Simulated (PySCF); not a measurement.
# C6H10OSi (SMILES C=CCC(=C=O)[SiH2]C): what the fields show

Input

```
{"job": {"kind": "nmr", "xc": "PBE0", "basis": "pcSseg-1"}, "charge": 0, "multiplicity": 1}
C      2.085470     1.274234    -0.442895
C      1.742523     0.034921    -0.145452
C      1.105164    -0.376613     1.145513
C     -0.256556    -0.990423     0.900484
C     -0.502155    -2.254659     0.928501
O     -0.824582    -3.377483     0.952476
Si    -1.691260     0.140500     0.401745
C     -1.585182     0.558113    -1.447969
H      2.538794     1.531862    -1.385123
H      1.934941     2.085592     0.250714
H      1.897017    -0.765049    -0.858148
H      1.744319    -1.109178     1.646641
H      0.997617     0.492322     1.797617
H     -2.961098    -0.524881     0.703812
H     -1.539939     1.355715     1.213399
H     -1.711624    -0.331929    -2.058903
H     -2.357939     1.265421    -1.733624
H     -0.624271     0.997853    -1.700437
```

Command:

```sh
OMP_NUM_THREADS=1 python probes_run.py task.json out
```

Geometry: GFN2-xTB.

Computed with PySCF 2.14.0, PBE0/pcSseg-1, SCF density, gas phase, non-relativistic.

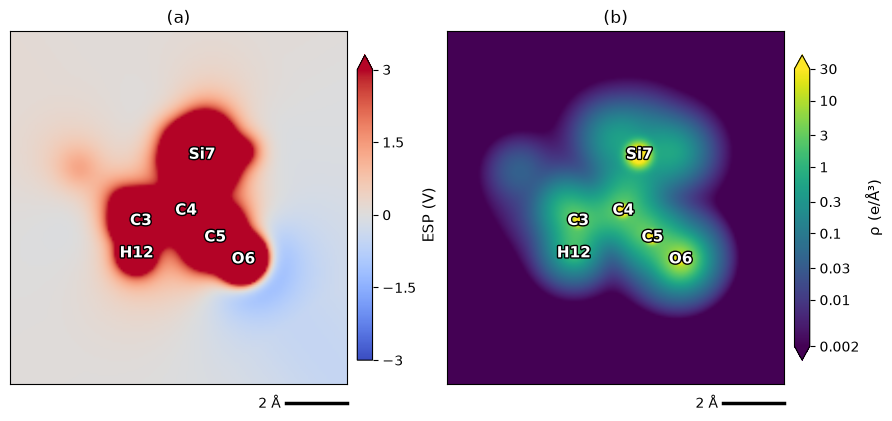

Figure 1. (a) molecular electrostatic potential; (b) total electron density on the plane of atoms C5, C4 and Si7.

Question: Read the bonding off the picture.

Answer:
- The plane passes through C, O, Si and H nuclei.
- C–O (1.17 Å): ρ at the midpoint is about 3.6 e/Å³.
- C–C (1.29 Å): ρ is about 2.4 e/Å³ halfway.
- C–Si (1.89 Å): ρ is about 0.86 e/Å³ halfway.
- C–H (1.09 Å): ρ is about 2 e/Å³ halfway.
- In this plane, outside the dense part of the molecule, the potential is most negative (−1.1 V) near O6.

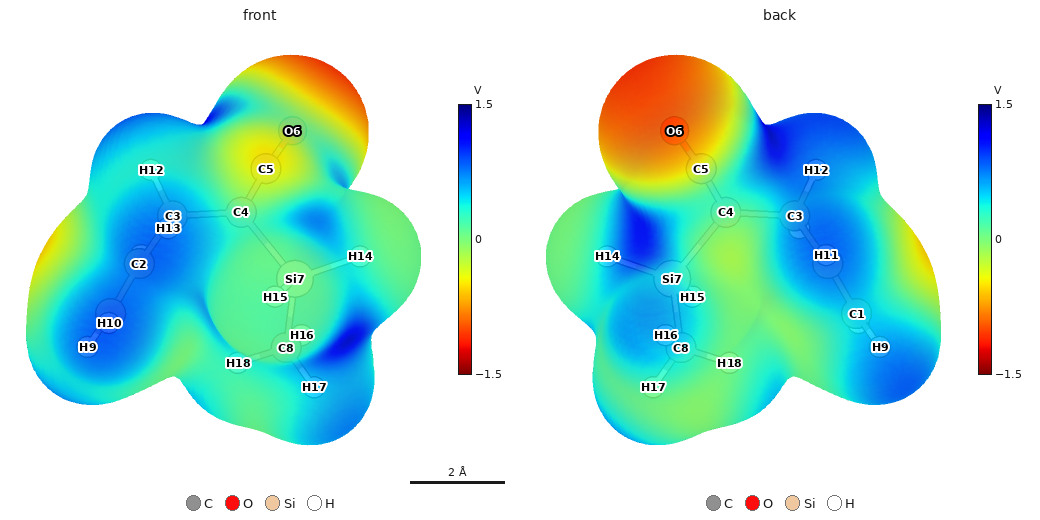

Figure 2. The molecular electrostatic potential painted on the density surface at 0.002 e/bohr³, seen from the front and from behind; the colour scale runs from red (negative) to blue (positive).

Question: Which sites attract a positive test charge, and which a negative one?

Answer: A positive charge is drawn to the negative regions and a negative charge to the positive ones. The most negative region (about −1.1 V, or −25 kcal/mol for a unit charge) lies over O6, the most positive (about +1.2 V, or +28 kcal/mol for a unit charge) over C5 and Si7. O6 is a likely acceptor of a hydrogen bond.

Question: What dipole moment does the calculation give?

Answer: Its dipole moment is 2.02 D.

Cost: the PBE0/pcSseg-1 NMR shielding run behind this (18 atoms in its input) took 73 s (wall time) on one thread of Arm Neoverse N1, with a peak memory of 0.85 GiB. The host was shared with other jobs.
